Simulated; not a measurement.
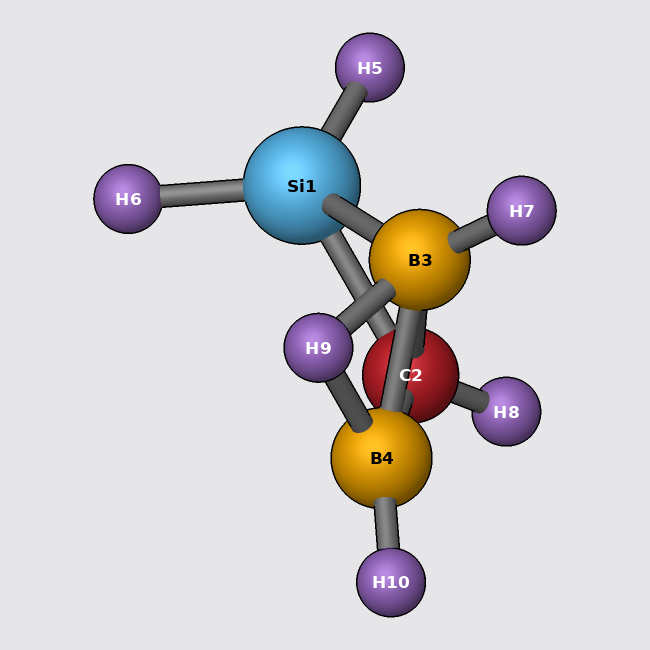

The questions are on Mulliken charges. Computed geometry: PBE-D4/def2-SVP optimisation. No frequency run is at hand to confirm it as a minimum. Level of theory: RKS PBE-D4/def2-SVP.

**Which atom carries the highest charge (most positive or least negative)?**

Si1 (0.19 e).

**And the lowest?**

B3 (−0.19 e).

Give the Mulliken charges atom by atom.

```csv
atom,value (e)
Si1,0.19
C2,−0.13
B3,−0.19
B4,−0.02
H5,−0.04
H6,−0.03
H7,0.04
H8,0.07
H9,0.06
H10,0.05
```

Mulliken values depend strongly on the basis set and can even reverse the polarity of a bond.

Run time: the run behind this (10 atoms in its input) took 30 s (wall time) on 2 threads of Intel Xeon Platinum 8223CL. The host was shared, so the time is rough. The program was a development build.
